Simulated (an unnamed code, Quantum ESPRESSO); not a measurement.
# Are band offsets transitive? CdS, InP and MgSe

How the rows were computed: Quantum ESPRESSO 7.5, LDA with GBRV files. Each pair is a 5 + 5 layer (110) superlattice with atoms on ideal cubic sites at the pair's mean lattice constant; bulk valence tops are placed on the mean potential of each half. An offset X/Y is the valence top of Y less that of X.

```
interface  a (Å)  valence offset (eV)
  CdS/InP  5.831               +0.847
 InP/MgSe  5.855               −1.724
```

**Question.** What is the offset CdS/MgSe, computed at a = 5.846 Å?

By hand: If offsets were properties of the bulk crystals alone, they would add: +0.847 + (−1.724) = −0.877 eV.

What the calculation gave: −0.711 eV; the sum misses by −0.166 eV. The rule fails by more than 0.15 eV here. The three lattice constants differ by up to 0.4 %, so strain shifts of the valence tops enter the miss along with interface dipoles.

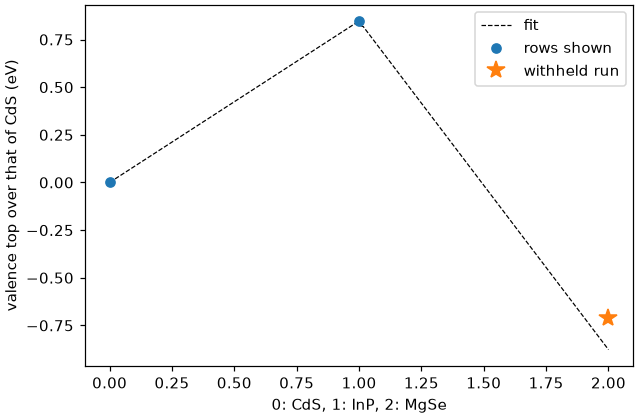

The rows shown, the fit and the withheld run.

Caveats: No interface relaxation, no spin-orbit coupling, thickness untested.

Measured cost of this study's runs, whether or not they are used above (LDA), on shared hosts:

| program | run | formula | atoms | k-mesh | cutoff | hardware | runs | wall time |
| --- | --- | --- | --- | --- | --- | --- | --- | --- |
| Quantum ESPRESSO's pw.x | SCF | various | 4 to 20 | 6×8×1 to 6×8×8 | 40 Ry | 4 MPI ranks of Arm Neoverse V1 | 9 | 12 s to 41 min each |
| Quantum ESPRESSO's pw.x | bands at fixed density | CdS; InP; MgSe | 4 | – | 40 Ry | 4 MPI ranks of Arm Neoverse V1 | 6 | 16 to 26 s each |
| Quantum ESPRESSO's average.x | – | various | 4 to 20 | – | – | 1 thread of Arm Neoverse V1 | 9 | 0.47 to 0.59 s each |

Each time is that of one step. Some steps read the files of earlier runs, which need not all be listed here.

[Logs are printed without paths, hosts, clocks, repeated set-up lines and the standing remarks that a program may print on its own settings, such as how far it seeks lower states.]
